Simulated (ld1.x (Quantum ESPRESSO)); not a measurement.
**An ultrasoft potential for Se, from input to tests**

Aim: build the potential from the settings below, then test how well it stands in for the atom: other configurations, scattering, ghost states and the plane-wave cutoff that it needs.

The numbers are computed with ld1.x (Quantum ESPRESSO) 7.5 (PBE, scalar-relativistic, spin-unpolarised reference atom).

### 1 Starting point

Typed settings, in words:

```
element                 : selenium (Se, Z = 34)
type                    : ultrasoft
frozen core             : [Ar]
valence charge          : 16
reference configuration : 3d10 4s2 4p4
partial waves           : 4s (bound): rcut 1.20, rcutus 1.50 bohr; 4s channel at 1.45 Ry: rcut 1.20, rcutus 1.50 bohr; 4p (bound): rcut 1.25, rcutus 1.55 bohr; 4p channel at 0.1 Ry: rcut 1.25, rcutus 1.55 bohr; 3d (bound): rcut 0.80, rcutus 1.00 bohr; 3d channel at 1.05 Ry: rcut 0.80, rcutus 1.00 bohr
local potential         : all-electron potential smoothed inside 1.10 bohr (lloc = -1)
core correction         : a·sin(br)/r model core, default radius (core density twice the valence density)
augmentation charge     : PSQ, radius 0.60 bohr
```

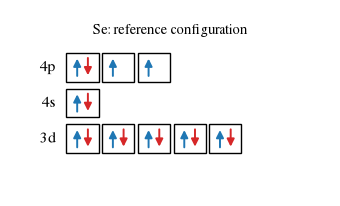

The outer shells as boxes. The arrows follow Hund's rule for the drawing; the calculation itself is spin-unpolarised.

An earlier all-electron run gives the scale for the radii.

All-electron outer shells of the reference configuration (PBE, scalar-relativistic, ld1.x):

```
shell  level (eV)  outermost node (bohr)  outermost maximum (bohr)
   3s     -213.51                   0.24                      0.50
   3p     -152.98                   0.21                      0.50
   3d      -53.12                      –                      0.45
   4s      -17.29                   0.70                      1.51
   4p       -6.51                   0.74                      1.82
```

### 2 Generation

File Se.in:

```
 &input
   title='Se', zed=34., rel=1, dft='PBE', iswitch=3,
   config='[Ar] 3d10 4s2 4p4',
   nld=3, rlderiv=1.70, eminld=-6.0, emaxld=5.0, deld=0.02
 /
 &inputp
   pseudotype=3, tm=.true., lloc=-1, rcloc=1.10,
   nlcc=.true.,
   which_augfun='PSQ', rmatch_augfun=0.60,
   file_pseudopw='Se.UPF', file_wfcaegen='ae.wfc', file_wfcncgen='nc.wfc', file_beta='beta', file_chi='chi', file_wfcusgen='us.wfc'
 /
6
4S  1  0   2.00   0.00  1.20  1.50  0.0
4S  1  0   0.00   1.45  1.20  1.50  0.0
4P  2  1   4.00   0.00  1.25  1.55  0.0
4P  2  1   0.00   0.10  1.25  1.55  0.0
3D  3  2  10.00   0.00  0.80  1.00  0.0
3D  3  2   0.00   1.05  0.80  1.00  0.0
 &test
   configts(1)='3d10 4s2 4p4'
 /
```

Run with:

```bash
$ ld1.x < Se.in > Se.out
```

Output in Se.out (without the banner and most projector matrices):

```text
     Program LD1 v.7.5
     --------------------------- All-electron run ----------------------------

     Se
     scalar relativistic calculation

     atomic number is 34.00
     dft =PBE   lsd =0 sic =0 latt =0  beta=0.20 tr2=1.0E-14
     Exchange-correlation= PBE
                           (   1   4   3   4   0   0   0)
     mesh =1211 r(mesh) =  99.34906 a.u. xmin = -7.00 dx = 0.01250
     1 Ry =  13.60569312 eV, c = 137.03599908

     n l     nl                  e(Ry)          e(Ha)          e(eV)
     1 0     1S 1( 2.00)      -919.1109      -459.5554    -12505.1404
     2 0     2S 1( 2.00)      -118.1270       -59.0635     -1607.1992
     2 1     2P 1( 6.00)      -103.8987       -51.9494     -1413.6139
     3 0     3S 1( 2.00)       -15.6929        -7.8465      -213.5132
     3 1     3P 1( 6.00)       -11.2438        -5.6219      -152.9802
     3 2     3D 1(10.00)        -3.9046        -1.9523       -53.1252
     4 0     4S 1( 2.00)        -1.2706        -0.6353       -17.2871
     4 1     4P 1( 4.00)        -0.4786        -0.2393        -6.5114

     final scf error:  7.2E-15 reached in  37 iterations

     Etot =   -4859.930912 Ry,   -2429.965456 Ha,  -66122.728588 eV

     Ekin =    4959.210068 Ry,    2479.605034 Ha,   67473.490323 eV
     Encl =  -11716.142983 Ry,   -5858.071491 Ha, -159406.246009 eV
     Eh   =    2072.608841 Ry,    1036.304420 Ha,   28199.279851 eV
     Exc  =    -175.606838 Ry,     -87.803419 Ha,   -2389.252753 eV

     normalization and overlap integrals

     s(1S/1S) =  1.000000  <r> =   0.0441  <r2> =    0.0026  r(max) =   0.0287
     s(2S/2S) =  1.000000  <r> =   0.1959  <r2> =    0.0453  r(max) =   0.1651
     s(2P/2P) =  1.000000  <r> =   0.1711  <r2> =    0.0359  r(max) =   0.1318
     s(3S/3S) =  1.000000  <r> =   0.5740  <r2> =    0.3794  r(max) =   0.5021
     s(3P/3P) =  1.000000  <r> =   0.5896  <r2> =    0.4078  r(max) =   0.5021
     s(3D/3D) =  1.000000  <r> =   0.6306  <r2> =    0.4978  r(max) =   0.4544
     s(4S/4S) =  1.000000  <r> =   1.7954  <r2> =    3.7077  r(max) =   1.5085
     s(4P/4P) =  1.000000  <r> =   2.3024  <r2> =    6.2781  r(max) =   1.8196

     ------------------------ End of All-electron run ------------------------

     --------------------- Generating US pseudopotential ---------------------

      Generating local potential from pseudized AE potential:
      Matching radius rcloc =   1.1000

      Local pseudo, rcloc= 1.104 Estimated cut-off energy=    20.24 Ry

      Computing core charge for nlcc:

       r > 0.26 : true rho core
       r < 0.26 : rho core = a sin(br)/r    a= 113.54  b=   9.43

      Integrated core pseudo-charge :  11.93
      Wfc-us  4S rcutus= 1.490  Estimated cut-off energy=    19.90 Ry
      Wfc-us  4S rcutus= 1.490  Estimated cut-off energy=    24.45 Ry
      Wfc-us  4P rcutus= 1.566  Estimated cut-off energy=    29.65 Ry
      Wfc-us  4P rcutus= 1.566  Estimated cut-off energy=    30.42 Ry
      Wfc-us  3D rcutus= 0.999  Estimated cut-off energy=   118.46 Ry
      Wfc-us  3D rcutus= 0.999  Estimated cut-off energy=   206.04 Ry

     Q pseudized with Bessel functions
     Expected ecutrho=    1046.0918 due to l1=  2   l2=  2

     ------------------- End of pseudopotential generation -------------------

     [... the all-electron block is printed once more ...]


     Computing logarithmic derivative in   1.69878
     Computing logarithmic derivative in   1.69878
     Computing the partial wave expansion
     R is outside the sphere for l=    0 j= 0.00
     R is outside the sphere for l=    0 j= 0.00
     R is outside the sphere for l=    1 j= 0.00
     R is outside the sphere for l=    1 j= 0.00
     R is outside the sphere for l=    2 j= 0.00
     R is outside the sphere for l=    2 j= 0.00

     ---------------------- Testing the pseudopotential ----------------------

     Se
     scalar relativistic calculation

     atomic number is 34.00   valence charge is 16.00
     dft =PBE   lsd =0 sic =0 latt =0  beta=0.20 tr2=1.0E-14
     mesh =1211 r(mesh) =  99.34906 xmin = -7.00 dx = 0.01250

     n l     nl             e AE (Ry)        e PS (Ry)    De AE-PS (Ry)
     3 2     3D   1(10.00)       -3.90463       -3.90464        0.00001
     1 0     4S   1( 2.00)       -1.27058       -1.27059        0.00001
     2 1     4P   1( 4.00)       -0.47858       -0.47858        0.00000

     eps = 3.2E-16  iter =  9

     Etot =   -4859.930912 Ry,   -2429.965456 Ha,  -66122.728588 eV
     Etotps =  -309.560321 Ry,    -154.780161 Ha,   -4211.782731 eV

     Ekin =     103.932644 Ry,      51.966322 Ha,    1414.075664 eV
     Encl =    -617.689136 Ry,    -308.844568 Ha,   -8404.088834 eV
     Ehrt =     229.742602 Ry,     114.871301 Ha,    3125.807334 eV
     Ecxc =     -82.711390 Ry,     -41.355695 Ha,   -1125.345787 eV
     (Ecc =     -40.946088 Ry,     -20.473044 Ha,    -557.099911 eV)
     Epseu=      57.164959 Ry,      28.582480 Ha,     777.768892 eV

     ---------------------- End of pseudopotential test ----------------------
```

It took 1.1 s on 1 thread of Neoverse-V1, shared host. This counts the later configuration tests of the new file too.

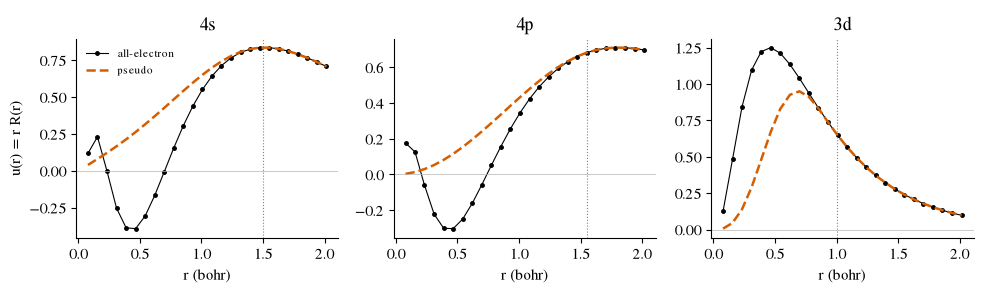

Bound waves of the atom and their pseudo partners (4s, 4p, 3d), with the matching radii dotted. The curves join 26 sampled radii, too few to resolve the innermost nodes.

### 3 Testing the new file in other configurations

File Se.test.in:

```
 &input
   title='Se', zed=34., rel=1, dft='PBE', iswitch=2,
   config='[Ar] 3d10 4s2 4p4'
 /
 &test
   file_pseudo='Se.UPF', nconf=8,
   configts(1)='3d10 4s2 4p4',
   configts(2)='3d10 4s2 4p3',
   configts(3)='3d10 4s2 4p2',
   configts(4)='3d10 4s2 4p1',
   configts(5)='3d10 4s1 4p4',
   configts(6)='3d10 4s2 4p3.5',
   configts(7)='3d10 4s2 4p0',
   configts(8)='3d10 4s2 4p4.3'
 /
```

Run with:

```bash
$ ld1.x < Se.test.in > Se.test.out
```

Se.test.out, the pseudopotential blocks:

```text
     ---------------------- Testing the pseudopotential ----------------------

     Se
     scalar relativistic calculation

     atomic number is 34.00   valence charge is 16.00
     dft =PBE   lsd =0 sic =0 latt =0  beta=0.20 tr2=1.0E-14
     mesh =1211 r(mesh) =  99.34906 xmin = -7.00 dx = 0.01250

     n l     nl             e AE (Ry)        e PS (Ry)    De AE-PS (Ry)
     3 2     3D   1(10.00)       -3.90463       -3.90464        0.00001
     1 0     4S   1( 2.00)       -1.27058       -1.27059        0.00001
     2 1     4P   1( 4.00)       -0.47858       -0.47858        0.00000

     eps = 3.1E-16  iter =  9

     Etot =   -4859.930912 Ry,   -2429.965456 Ha,  -66122.728588 eV
     Etotps =  -309.560321 Ry,    -154.780161 Ha,   -4211.782731 eV

     Ekin =     103.932644 Ry,      51.966322 Ha,    1414.075664 eV
     Encl =    -617.689136 Ry,    -308.844568 Ha,   -8404.088834 eV
     Ehrt =     229.742602 Ry,     114.871301 Ha,    3125.807334 eV
     Ecxc =     -82.711390 Ry,     -41.355695 Ha,   -1125.345787 eV
     (Ecc =     -40.946088 Ry,     -20.473044 Ha,    -557.099911 eV)
     Epseu=      57.164959 Ry,      28.582480 Ha,     777.768892 eV

     ---------------------- End of pseudopotential test ----------------------
```

7 tests gave no usable energy difference (3d10 4s2 4p3; 3d10 4s2 4p2; 3d10 4s2 4p1; 3d10 4s1 4p4; others); the test run stopped with "negative rho".

### 4 Logarithmic derivatives

Taken from the files of the generation run. The phase is arctan(r·u′/u) with u = r·R, unwrapped, with energies in Ry. A pole is an energy at which the radial function vanishes at the test radius. The pseudo phase is shifted by a multiple of π to meet the all-electron one at the reference energy. Levels narrower than the energy grid can be missing from the poles. The last column is the largest difference on the grid between −1 and +1 Ry.

| channel | radius (bohr) | reference (Ry) | poles AE | poles PS | window around the reference with phases within 0.05 rad (Ry) | largest difference near zero (rad) |
| --- | --- | --- | --- | --- | --- | --- |
| s | 1.70 | -1.27 | 3.21 | 0.05, 3.21 | below 0.0 | 3.142 |
| p | 1.70 | -0.48 | none | 4.65 | the whole range | 0.000 |
| d | 1.70 | -3.90 | -3.77 | -3.77 | the whole range | 0.000 |

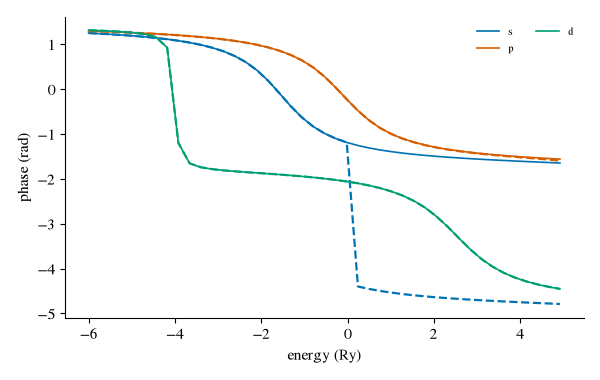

All-electron (solid) and pseudo (dashed) phases against energy.

### 5 Plane-wave convergence, by spherical Bessel functions

This step uses the generator's waves and projectors in a separate script. Basis: spherical Bessel functions vanishing at 20 bohr, q² up to the cutoff; potential fixed at the reference.

All-electron valence levels (Ry): 4s -1.2706, 4p -0.4786, 3d -3.9046. The lowest levels of each channel (Ry) by cutoff; the last column sums, over occupied levels, occupation times the distance from the level at 400 Ry. A positive value at high cutoff is not a bound level.

| cutoff (Ry) | s #1 | p #1 | d #1 | f #1 | Σ f·Δε (mRy) |
| --- | --- | --- | --- | --- | --- |
| 8 | -1.2404 | -0.4757 | 0.0630 | 0.1158 | 39749.0 |
| 15 | -1.2664 | -0.4779 | -0.1113 | 0.1158 | 37945.0 |
| 25 | -1.2703 | -0.4785 | -1.4164 | 0.1158 | 24883.6 |
| 40 | -1.2705 | -0.4786 | -3.0993 | 0.1158 | 8053.4 |
| 55 | -1.2706 | -0.4786 | -3.6564 | 0.1158 | 2482.2 |
| 80 | -1.2706 | -0.4786 | -3.8670 | 0.1158 | 377.0 |
| 110 | -1.2706 | -0.4786 | -3.9022 | 0.1158 | 24.2 |
| 160 | -1.2706 | -0.4786 | -3.9039 | 0.1158 | 7.3 |
| 230 | -1.2706 | -0.4786 | -3.9045 | 0.1158 | 1.6 |
| 260 | -1.2706 | -0.4786 | -3.9046 | 0.1158 | 0.7 |
| 350 | -1.2706 | -0.4786 | -3.9046 | 0.1158 | 0.2 |
| 400 | -1.2706 | -0.4786 | -3.9047 | 0.1158 | 0.0 |

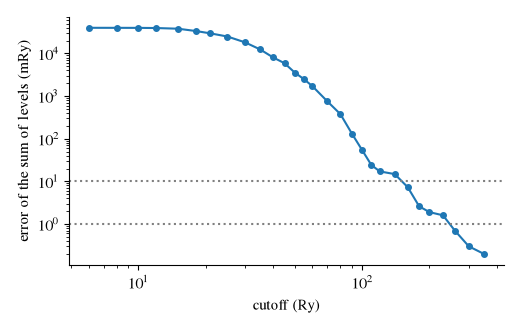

Occupation-weighted error of the valence levels against the cutoff; the dotted lines mark 10 and 1 mRy.

The sum stays within 10 mRy from 160 Ry and within 1 mRy from 260 Ry. The sum leaves out empty levels, which can need more. Ghost test: no level below the all-electron spectrum of its channel (s, p, d, f tested).

### 6 Results

| quantity | value |
| --- | --- |
| cutoffs for 10 and 1 mRy, occupied levels | 160 Ry and 260 Ry |
| bound ghosts | none found |
| configuration tests | no usable energy difference |
| largest phase difference near zero energy, channels read | 3.142 rad |
| lowest eigenvalue of the overlap (Bessel basis) | 0.261 (d) |
| density cutoff estimated by the generator | 1046 Ry |

The test run broke off, so later configurations gave nothing; no test gave an energy difference. It counts as very hard, with 160 Ry needed at the looser tolerance. The slowest occupied level is 3d: taken alone it needs 160 Ry to come within 1 mRy, against 18 Ry for 4s. The Bessel-basis test finds no level below the valence levels. Near zero energy the largest phase difference among the channels read is 3.14 rad, in the s channel. A step near π is an extra or missing state, not a misfit of shape. The pseudo curves have a pole with no partner nearby in the atom's: s at 0.05 Ry. At positive energy that is a spurious or a displaced resonance.
